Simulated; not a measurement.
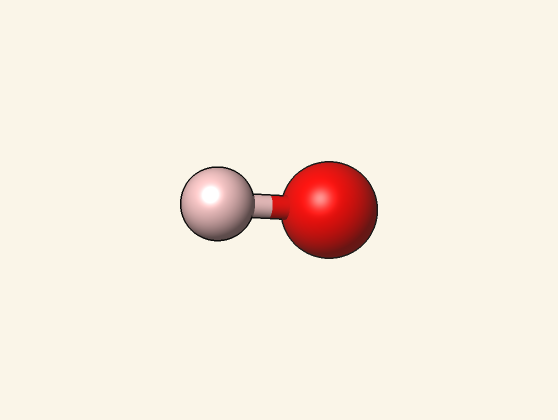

Simulated data, not a measurement (program: the program).

The picture shows a molecular structure as a ball-and-stick model. Colours: oxygen red, hydrogen pink.

State: charge −1, singlet.

**Give the formula.**

HO(-), 2 atoms: 1 hydrogen and 1 oxygen.

**Count the bonded pairs by element.**

1 O–H. Sticks follow a distance rule.

**What is the point group of this geometry?**

C∞v.

Timing: the PBE0-D4/def2-TZVPD relaxation behind this (2 atoms in its input) took 0.7 s of wall time on 2 threads of Arm Neoverse V1. The host was shared, so the time is rough. The program was a development build.
